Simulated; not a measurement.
Single-point calculation, with input and output: BeWN4

The run: single-point calculation of BeWN4 (I4₁/a, 12 atoms in the cell). Method and program: DFT PBE, scalar-relativistic, plane waves, PAW, spin-polarised.

The structure was made by swapping elements on the sites of another compound; it need not be a known phase. It belongs to a series of runs on one base structure; here: scheelite type (I4_1/a, No. 88). Figures and captions count atoms from 1; the log counts them from 0 in places.

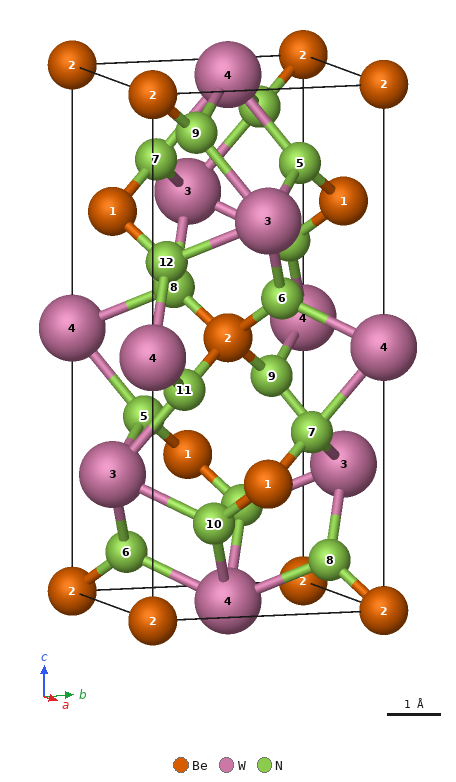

*The structure (ball-and-stick view of the cell 2 times as large as that of the calculation, set on its symmetry axes, seen slightly off an axis; atoms are numbered from 1 in the order of the input). An atom can appear more than once, as a periodic image.*

Near neighbours in the periodic cell (some may lie outside the picture): Be has 4 N at 1.59 Å; W has 8 N at 2.18 to 2.22 Å; N has 1 Be at 1.59 Å and 2 W at 2.18 to 2.22 Å.

Results in brief:

```tsv
quantity	value
outcome	converged
space group (tolerance 0.01 Å)	I4₁/a (88)
electrons treated	72
free energy	−24017.7729 eV
Fermi energy	10.610 eV
gap on the k-point mesh	none (metallic)
net moment of the cell	0.00 μB
integrated absolute moment	0.00 μB
pressure	−12.67 GPa
largest force (length of the vector)	3.071 eV/Å
hardware	1 thread of Intel Xeon @ 2.70GHz, 189 GiB of memory available, shared host
wall time	31 s
peak memory	0.64 GiB
```

Remarks:

Warnings of the run: spin is on but no starting moments are given; the state was not tested for a lower one. Spin–orbit coupling is left out, which matters for W.

Input:
```yaml
crystal:
  lattice:
    - [-2.3438370593, 2.3438370593, 5.0846095789]
    - [2.3438370593, -2.3438370593, 5.0846095789]
    - [2.3438370593, 2.3438370593, -5.0846095789]
  atoms:
    - { symbol: Be, position: [0.75, 0.25, 0.5] }
    - { symbol: Be, position: [0.0, 0.0, 0.0] }
    - { symbol: W, position: [0.25, 0.75, 0.5] }
    - { symbol: W, position: [0.5, 0.5, 0.0] }
    - { symbol: "N", position: [0.5942, 0.4863, 0.4093] }
    - { symbol: "N", position: [0.2363, 0.327, 0.3921] }
    - { symbol: "N", position: [0.077, 0.1849, 0.5907] }
    - { symbol: "N", position: [0.9349, 0.8442, 0.6079] }
    - { symbol: "N", position: [0.1558, 0.7637, 0.0907] }
    - { symbol: "N", position: [0.5137, 0.923, 0.1079] }
    - { symbol: "N", position: [0.673, 0.0651, 0.9093] }
    - { symbol: "N", position: [0.8151, 0.4058, 0.8921] }
basis:
  ecutwfc: 420
kpoints:
  mp_grid: { grid: [6, 6, 6] }
hamiltonian:
  xc: pbe
scf:
  occupations: { method: gaussian, width: 0.1 }
  lower_state_search: "off"
output:
  forces: true
  stress: true
  eigenvalues: true
  populations: true
magnetization:
  spin_polarized: true
```

Run as:
```bash
dft run input.yaml --threads 1 --pin off --max-ram 2560MiB --backend cpu --events-out ev --progress --plain --runs-dir out
```

What the program printed:
```
band count auto-derived: 52 (N_el = 72.0; filled up to band 36; 48 by the electrons, moments and atoms)
Engine: dft, x86_64-unknown-linux-gnu
Pseudopotentials: kind: paw
Pseudopotential: Be, paw, valence charge 2, recommended cutoff 420 eV (normal), Be.paw
Pseudopotential: W, paw, valence charge 14, recommended cutoff 420 eV (normal), W.paw
Pseudopotential: N, paw, valence charge 5, recommended cutoff 420 eV (normal), N.paw
Functional definition: PBE
  parameter kappa = 0.804
  parameter beta = 0.06672455060314922
  exchange = pbe_x(kappa = kappa, mu = beta*pi^2/3)
  correlation = pbe_c(beta = beta)
Crystal: 12 atoms, lattice volume = 111.731 Å³
Basis set: ecut = 420 eV, 2169 PW (Γ), exchange–correlation on 90×90×90 points (8 copies of the dense FFT grid, shifted against one another)
Bands: 52, of which v1, the nominal top of the filled ones, is band 36 counted from 1 (35 counted from 0)
Symmetry: 8 space group operations
Space group: I41/a (ITA 88), of the structure as read, at distance tolerance 4.8e-5 Å
k-points: 36 of 216
Non-local potential: Be, projectors of the file, l = 0: 2, l = 1: 2, l = 2: 1
Non-local potential: W, projectors of the file, l = 0: 3, l = 1: 2, l = 2: 2, l = 3: 1
Non-local potential: N, projectors of the file, l = 0: 2, l = 1: 2, l = 2: 1
PAW form: soft (Blöchl's): semilocal exchange-correlation on the pseudo side does not see the compensation charge
PAW one-centre angular grid: Be, 110 points (default); XC on 64 Gauss nodes
PAW one-centre angular grid: W, 590 points (default); XC on 64 Gauss nodes
PAW one-centre angular grid: N, 110 points (default); XC on 64 Gauss nodes
Initial density: superposition of atomic densities (chi_scale 0.1, normalization cell, long waves kept (reshape's long-wave potential 0.01 eV rms))
Initial wavefunctions: pseudopotential atomic-orbital guess
Functional: x = pbe(κ = 0.804, μ = 0.2195149727645171), c = pbe(β = 0.06672455060314922)
SCF iter   1: F=—  HF=-24023.967062 eV  |F-HF|=—  |Δ(HF+E_count)|=         —  Δρ=6.91e-2 (↑6.91e-2 ↓6.91e-2)  dr2=2.84e1  dr2_m=0.00e0  M=0.000 μB ∫|m|=0.000 μB  β_m=0.30  ethr=3.10e-3  ⟨swp⟩=5.0  Hψ=7467  notcnv=0  defer=163
preconditioner: auto → Kerker (q_TF=auto, 2.536 Å⁻¹)  [metal: Δε(μ)=0.009 eV  Ē_g=11.090 eV  σ=0.100 eV  W_gap=0.05  n_scr=32 (ndim 8)  ℏωp=26.3 eV  f_vac=0.000  D(μ)=5.14/eV (n_scr^D=36)]
spin=Collinear: Kerker preconditioning applied to the charge; magnetization (m = ρ↑ − ρ↓) channel mixes plain (no charge-response kernel on spin).
SCF iter   2: F=—  HF=-24019.639490 eV  |F-HF|=—  |Δ(HF+E_count)|=    4.33e0  Δρ=4.02e-2 (↑4.02e-2 ↓4.02e-2)  dr2=8.32e0  dr2_m=0.00e0  M=0.000 μB ∫|m|=0.000 μB  β_m=0.46  ethr=3.10e-3  ⟨swp⟩=2.1  Hψ=3118  notcnv=0  defer=336
SCF iter   3: F=—  HF=-24012.370201 eV  |F-HF|=—  |Δ(HF+E_count)|=    7.27e0  Δρ=7.19e-2 (↑7.14e-2 ↓7.19e-2)  dr2=5.81e-1  dr2_m=5.08e0  M=8.370 μB ∫|m|=8.370 μB  ethr=3.10e-3  ⟨swp⟩=2.2  Hψ=2610  notcnv=0  defer=336
Mixer restart at iter 3: flushing history
SCF iter   4: F=—  HF=-24017.010696 eV  |F-HF|=—  |Δ(HF+E_count)|=         —  Δρ=2.71e-2 (↑2.69e-2 ↓2.71e-2)  dr2=6.94e-1  dr2_m=5.66e-1  M=4.682 μB ∫|m|=4.761 μB  β_m=0.46  ethr=8.06e-4  ⟨swp⟩=4.1  Hψ=8697  notcnv=0  defer=480
SCF iter   5: F=—  HF=-24017.196744 eV  |F-HF|=—  |Δ(HF+E_count)|=   1.86e-1  Δρ=1.95e-2 (↑1.91e-2 ↓1.95e-2)  dr2=3.07e-1  dr2_m=3.16e-1  M=4.078 μB ∫|m|=4.208 μB  β_m=0.73  ethr=8.06e-4  ⟨swp⟩=2.0  Hψ=4567  notcnv=0  defer=462
SCF iter   6: F=—  HF=-24017.535060 eV  |F-HF|=—  |Δ(HF+E_count)|=   3.38e-1  Δρ=1.45e-2 (↑1.45e-2 ↓8.29e-3)  dr2=1.76e-1  dr2_m=1.13e-1  M=2.463 μB ∫|m|=2.800 μB  β_m=0.77  ethr=4.26e-4  ⟨swp⟩=2.0  Hψ=5945  notcnv=0  defer=462
SCF iter   7: F=—  HF=-24017.633044 eV  |F-HF|=—  |Δ(HF+E_count)|=   9.80e-2  Δρ=8.60e-3 (↑6.94e-3 ↓8.60e-3)  dr2=8.04e-3  dr2_m=6.02e-2  M=1.668 μB ∫|m|=2.003 μB  β_m=0.65  ethr=2.45e-4  ⟨swp⟩=2.0  Hψ=4857  notcnv=0  defer=462
SCF iter   8: F=—  HF=-24017.748294 eV  |F-HF|=—  |Δ(HF+E_count)|=   1.15e-1  Δρ=3.80e-3 (↑3.80e-3 ↓3.03e-3)  dr2=2.57e-3  dr2_m=1.13e-2  M=0.705 μB ∫|m|=0.837 μB  β_m=0.94  ethr=1.12e-5  ⟨swp⟩=3.6  Hψ=8452  notcnv=0  defer=462
SCF iter   9: F=—  HF=-24017.771727 eV  |F-HF|=—  |Δ(HF+E_count)|=   2.34e-2  Δρ=8.44e-4 (↑8.44e-4 ↓8.02e-4)  dr2=1.26e-3  dr2_m=4.79e-4  M=0.102 μB ∫|m|=0.116 μB  β_m=0.97  ethr=3.56e-6  ⟨swp⟩=3.2  Hψ=8038  notcnv=0  defer=462
SCF iter  10: F=—  HF=-24017.772604 eV  |F-HF|=—  |Δ(HF+E_count)|=   8.77e-4  Δρ=2.97e-4 (↑2.97e-4 ↓2.26e-4)  dr2=9.23e-5  dr2_m=5.13e-5  M=0.037 μB ∫|m|=0.039 μB  β_m=0.99  ethr=1.75e-6  ⟨swp⟩=2.0  Hψ=5165  notcnv=0  defer=462
Mixer restart at iter 10: flushing history
SCF iter  11: F=—  HF=-24017.772868 eV  |F-HF|=—  |Δ(HF+E_count)|=         —  Δρ=4.30e-5 (↑4.30e-5 ↓4.30e-5)  dr2=9.34e-6  dr2_m=0.00e0  M=0.000 μB ∫|m|=0.000 μB  β_m=0.99  ethr=1.28e-7  ⟨swp⟩=4.2  Hψ=4215  notcnv=0  defer=126
SCF iter  12: F=—  HF=-24017.772872 eV  |F-HF|=—  |Δ(HF+E_count)|=   4.34e-6  Δρ=3.45e-5 (↑3.45e-5 ↓3.45e-5)  dr2=7.79e-6  dr2_m=0.00e0  M=0.000 μB ∫|m|=0.000 μB  β_m=0.92  ethr=1.30e-8  ⟨swp⟩=2.5  Hψ=3087  notcnv=0  defer=126
SCF iter  13: F=—  HF=-24017.772872 eV  |F-HF|=—  |Δ(HF+E_count)|=   3.42e-9  Δρ=2.18e-5 (↑2.18e-5 ↓2.18e-5)  dr2=2.98e-6  dr2_m=0.00e0  M=0.000 μB ∫|m|=0.000 μB  β_m=0.86  ethr=1.08e-8  ⟨swp⟩=2.0  Hψ=2264  notcnv=0  defer=126
SCF iter  14: F=—  HF=-24017.772872 eV  |F-HF|=—  |Δ(HF+E_count)|=   1.81e-7  Δρ=8.72e-6 (↑8.72e-6 ↓8.72e-6)  dr2=4.55e-7  dr2_m=0.00e0  M=0.000 μB ∫|m|=0.000 μB  β_m=0.93  ethr=4.15e-9  ⟨swp⟩=2.6  Hψ=2371  notcnv=0  defer=126
SCF iter  15: F=-24017.772872 eV  HF=-24017.772872 eV  |F-HF|=7.05e-9  |Δ(HF+E_count)|=   6.70e-8  Δρ=1.70e-6 (↑1.70e-6 ↓1.70e-6)  dr2=1.80e-8  dr2_m=0.00e0  M=0.000 μB ∫|m|=0.000 μB  ethr=1.39e-10  ⟨swp⟩=10.8  Hψ=8798  notcnv=0
SCF 1 converged in 15 iterations: F = -24017.772872 eV  dr2 = 1.80e-8
  greatest PAW one-centre occupation: 1.000 electrons in one spin orbital (limit 2), on the W atom at site 3 (counted from 0), in its partial waves of l = 0
```

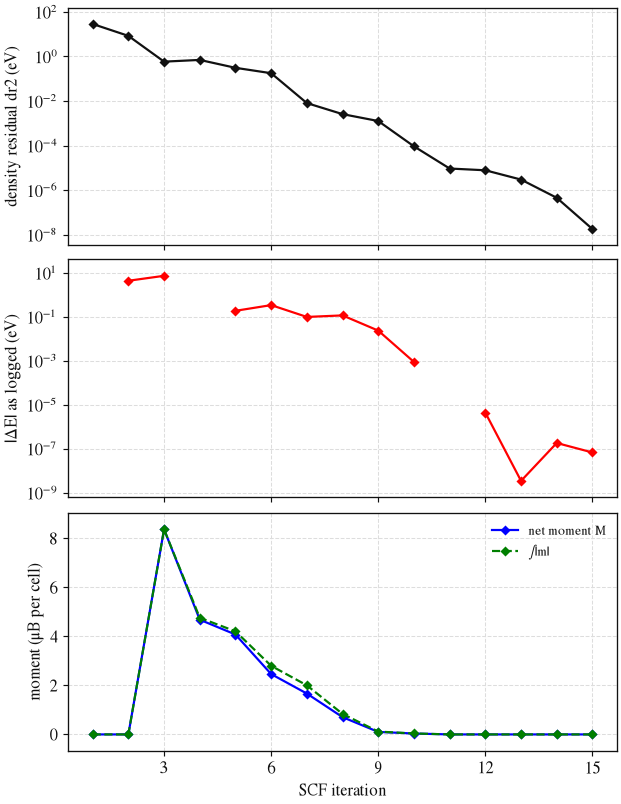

*Convergence of the self-consistent field: density residual dr2, size of the energy change and magnetic moment against the SCF iteration.*

The residual falls almost steadily, with no more than small rises. The net moment starts and ends at 0.0 μB per cell, with excursions between 0.0 and 8.4 on the way, and ∫|m| falls to zero.

```
SCF converged after 15 iterations
Magnetization: 0.0000 μB (36.0000 up, 36.0000 down)
Absolute magnetization: 0.0000 μB (∫|ρ↑−ρ↓|)
Spin contamination: 0.0000 ħ² per cell (⟨S²⟩ above its minimum at these occupations)
Per-site moments (μB) at R_I (Å): [(0.0, 0.657069914203107), (0.0, 0.6570699142031067), (0.0, 0.9003029081984664), (0.0, 0.9003029081984664), (0.0, 0.657069914203107), (0.0, 0.6570699142031071), (0.0, 0.6570699142031071), (0.0, 0.6570699142031067), (0.0, 0.6570699142031069), (0.0, 0.6570699142031071), (0.0, 0.6570699142031071), (0.0, 0.657069914203107)]
Free energy (F): -24017.772872 eV
Harris-Foulkes:  -24017.772872 eV  (|F-HF|=7.05e-9)
Internal energy: -24017.739947 eV  (E = F + TS)
E sigma→0 (E₀):  -24017.756410 eV
Entropy (-TS):   -0.032925 eV (-2.744 meV/atom)
Fermi energy:    10.610139 eV
--- Per-component energies (eV) ---
  E_band       = -338.701929
  E_kinetic    = 1938.661170
  E_local      = -3148.725187  (includes V_loc(G=0)·N_el)
  E_nonlocal   = 379.155035
  E_hartree    = 998.853129
  E_xc         = -1039.303684
  E_vxc        = -1110.188856  (∫ρ·V_xc dr)
  E_paw        = -18253.526472  (= ΣΔE_a)
  E_vpaw       = -395.314182  (= ΣTr[D̂ρ^β])
  E_aug_tail   = 0.000582  (compensation charges beyond the density's cutoff)
  E_ewald      = -4892.854520
  E_smearing   = -0.032925  (= −TS)
  E_closure    = 0.000000  (closes the sum)
  Σ components = -24017.772872   (vs F -24017.772872, Δ=0.00e0)
--- Forces (eV/Å), atoms counted from 1 ---
  atom   1  Be     0.00000000     0.00000000     0.00000000
  atom   2  Be     0.00000000     0.00000000     0.00000000
  atom   3  W      0.00000000     0.00000000     0.00000000
  atom   4  W      0.00000000     0.00000000     0.00000000
  atom   5  N      1.26143975    -2.63502708     0.94555355
  atom   6  N      2.63502708     1.26143975     0.94555355
  atom   7  N     -1.26143975     2.63502708     0.94555355
  atom   8  N     -2.63502708    -1.26143975     0.94555355
  atom   9  N     -1.26143975     2.63502708    -0.94555355
  atom  10  N     -2.63502708    -1.26143975    -0.94555355
  atom  11  N      1.26143975    -2.63502708    -0.94555355
  atom  12  N      2.63502708     1.26143975    -0.94555355
  max |Σ_I F_I| component: 4.44e-16 eV/Å
--- Stress (GPa, compression-positive) ---
       -9.376978       0.000042       0.000000
       -0.000042      -9.376978       0.000000
        0.000000       0.000000     -19.258137
  P = ⅓ Tr σ = -12.6707 GPa (-126.707 kbar)
--- Band table (eV; the first three rows and the last of 72) ---
  k-point 0 ↑: bands = ["-64.2121", "-64.2071", "-28.3597", "-28.3597", "-28.3313", "-28.3313", "-28.3091", "-28.2044", "-5.8268", "-3.0025", "-2.6458", "-2.6458", "-2.2473", "-2.1718", "-2.1718", "-1.9595", "4.6122", "4.6438", "5.0062", "5.1354", "6.1025", "6.1025", "6.6909", "6.7127", "6.7127", "6.7578", "7.3522", "7.3522", "7.9684", "8.4988", "9.2838", "9.8995", "9.8995", "10.2669", "10.6124", "10.6124", "10.8360", "11.7921", "11.9725", "12.2715", "12.2715", "13.0771", "14.7068", "14.8694", "14.9341", "14.9859", "14.9859", "16.2261", "16.5071", "16.5071", "20.6182", "22.2540"]
  k-point 1 ↑: bands = ["-64.2117", "-64.2075", "-28.3608", "-28.3581", "-28.3431", "-28.3337", "-28.2925", "-28.2088", "-5.5478", "-2.9529", "-2.8583", "-2.8089", "-2.6475", "-2.3671", "-2.0612", "-1.7547", "4.6602", "4.9834", "5.1152", "5.3974", "5.8307", "5.9191", "6.3842", "6.4994", "6.9222", "7.5505", "7.6141", "7.9836", "8.5215", "8.7849", "9.1387", "9.5727", "9.5835", "9.9921", "10.0622", "10.5020", "11.0185", "11.1332", "11.6978", "11.7139", "12.8180", "12.9832", "14.2119", "14.5337", "15.1767", "15.2105", "15.5922", "16.0089", "16.5091", "16.5588", "21.1300", "22.2079"]
  k-point 2 ↑: bands = ["-64.2108", "-64.2084", "-28.3626", "-28.3557", "-28.3538", "-28.3398", "-28.2666", "-28.2215", "-4.7844", "-3.4012", "-3.2609", "-2.7843", "-2.6097", "-2.5522", "-2.4468", "-1.8237", "4.2906", "5.4624", "5.6990", "5.8466", "6.0763", "6.2312", "6.5564", "6.8181", "7.1752", "7.6992", "7.7461", "8.1294", "8.5387", "8.8110", "9.2807", "9.4040", "9.6025", "9.7382", "10.0330", "10.2927", "10.4335", "10.7320", "11.2586", "11.5572", "12.7723", "12.9141", "13.8546", "13.8792", "15.4365", "15.5491", "15.5708", "15.9385", "16.5082", "16.5663", "21.4241", "21.4471"]
  k-point 35 ↓: bands = ["-64.2096", "-64.2096", "-28.3734", "-28.3734", "-28.3176", "-28.3176", "-28.2572", "-28.2572", "-4.7731", "-4.7731", "-2.7871", "-2.7871", "-1.9507", "-1.9507", "-1.9038", "-1.9038", "4.3922", "4.3922", "5.0571", "5.0571", "5.9262", "5.9262", "7.0579", "7.0579", "7.1755", "7.1755", "7.9578", "7.9578", "8.0138", "8.0138", "9.5185", "9.5185", "10.2285", "10.2285", "10.5797", "10.5797", "10.8284", "10.8284", "12.1545", "12.1545", "12.3509", "12.3509", "14.4005", "14.4005", "15.4900", "15.4900", "15.7215", "15.7215", "15.8496", "15.8496", "21.7777", "21.7777"]
--- Löwdin populations: 12 sites ---
  site symbol       q [e]    m [muB]
     0     Be      0.4607     0.0000
     1     Be      0.4607     0.0000
     2      W     12.5173     0.0000
     3      W     12.5173     0.0000
     4      N      5.6785     0.0000
     5      N      5.6785     0.0000
     6      N      5.6785     0.0000
     7      N      5.6785     0.0000
     8      N      5.6785     0.0000
     9      N      5.6785     0.0000
    10      N      5.6785     0.0000
    11      N      5.6785     0.0000
  spilling = 0.008554 (of n_electrons = 72.000000)
```

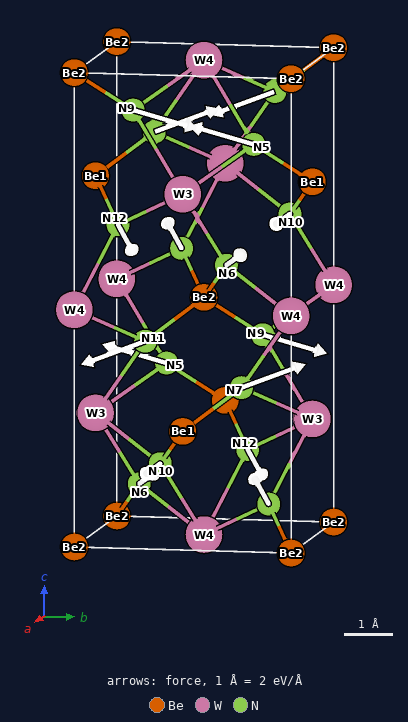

*Forces on the atoms as white arrows (ball-and-stick view of the cell 2 times as large as that of the calculation, set on its symmetry axes, seen slightly off an axis; atoms are numbered from 1 in the order of the input).*

The largest act on all 8 N atoms (3.07 eV/Å). The geometry is not a stationary point of this energy.

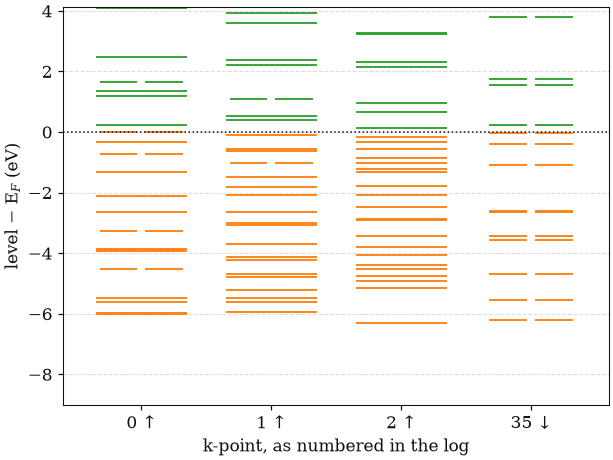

*Kohn–Sham levels near the Fermi level (dotted) at the few k-points that the log prints; levels within 0.02 eV of each other stand side by side.*

The system is metallic on the full mesh.
